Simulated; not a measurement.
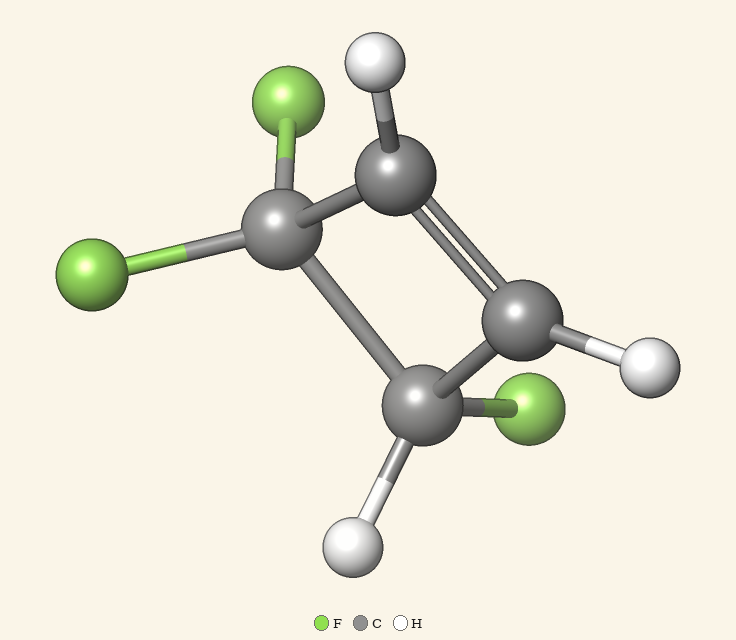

The picture shows the input geometry.

Input:

```yaml
crystal:
  periodic: [false, false, false]
  atoms:
    - {symbol: F, position_ang: [-0.371846, -2.030326, -0.271720]}
    - {symbol: C, position_ang: [-0.508220, -0.779483, 0.260633]}
    - {symbol: C, position_ang: [0.720443, -0.193173, 0.902411]}
    - {symbol: C, position_ang: [0.804202, 0.849175, 0.072972]}
    - {symbol: C, position_ang: [-0.360809, 0.391790, -0.752533]}
    - {symbol: F, position_ang: [-1.413734, 1.237663, -0.824824]}
    - {symbol: F, position_ang: [-0.084123, 0.003969, -2.009947]}
    - {symbol: H, position_ang: [-1.430453, -0.749970, 0.847229]}
    - {symbol: H, position_ang: [1.293150, -0.507658, 1.764859]}
    - {symbol: H, position_ang: [1.434488, 1.726814, 0.013921]}
basis:
  gaussian: {orbitals: def2-SVP}
hamiltonian: {xc: {name: PBE}}
md: {timestep: 1 fs, n_steps: 30, ensemble: nve, temperature: 500, initial_velocities: maxwell_boltzmann, seed: 921}
```

Command:

```sh
dft run in.yaml --threads 4 --pin off --events-out ev --progress --plain --max-ram 10444MiB
```

Output (its end):

```
mean field -12323.20622970 eV, -452.8694759721 hartree, gradient 2.0e-5 eV, S^2 0.000000; 0 other end points of the search recorded, 0 dependent functions left out
the calculation of the forces begins
reference -12323.20625344 eV, -452.8694768446 hartree; 27, 27 occupied and 86, 86 virtual orbitals, 1250 factors
1250 factors; their error is unknown
mean field -12323.20622970 eV, -452.8694759721 hartree, gradient 2.2e-5 eV, S^2 0.000000; 1 other end points of the search recorded, 0 dependent functions left out
the calculation of the forces begins
reference -12323.20625344 eV, -452.8694768446 hartree; 27, 27 occupied and 86, 86 virtual orbitals, 1250 factors
md step    30: t =    30.00 fs  T =   364.0 K  F+E_penalty+E_count = -12323.20622970 eV  E_kin = 0.376362 eV  conserved = -12322.82986724 eV  (52 SCF iters)
Total energy: -12323.20625344 eV, -452.8694768446 hartree
Atom 0 at    -0.344530    -2.014471    -0.302713 Å, force    -0.021258    -0.029180     0.186427 eV/Å
Atom 1 at    -0.520477    -0.784911     0.291540 Å, force     0.168808     0.494590    -0.599532 eV/Å
Atom 2 at     0.697228    -0.201972     0.947760 Å, force     0.734129     0.814130    -1.326851 eV/Å
Atom 3 at     0.872638     0.842566     0.068455 Å, force    -0.548026    -0.335214    -0.207548 eV/Å
Atom 4 at    -0.389744     0.406267    -0.734007 Å, force     0.831937     0.102877     0.141435 eV/Å
Atom 5 at    -1.448166     1.249449    -0.858647 Å, force     0.079297     0.130135     0.369070 eV/Å
Atom 6 at    -0.092566    -0.006230    -1.992141 Å, force     0.040699    -0.215417    -0.154512 eV/Å
Atom 7 at    -1.423697    -0.777360     0.898508 Å, force    -0.804322    -0.151174     0.305491 eV/Å
Atom 8 at     1.315381    -0.645693     1.716462 Å, force     0.376540    -0.050824     0.666190 eV/Å
Atom 9 at     1.650760     1.639280    -0.178499 Å, force    -0.857804    -0.759924     0.619830 eV/Å
Dipole moment:     0.229533     0.154290     0.437952 e Å
```

Self-consistency was reached.

Run time: the run behind this (10 atoms in its input) took 19 s on 4 threads of Intel Xeon 6975P-C. The host was shared with other jobs. The program was a development build.
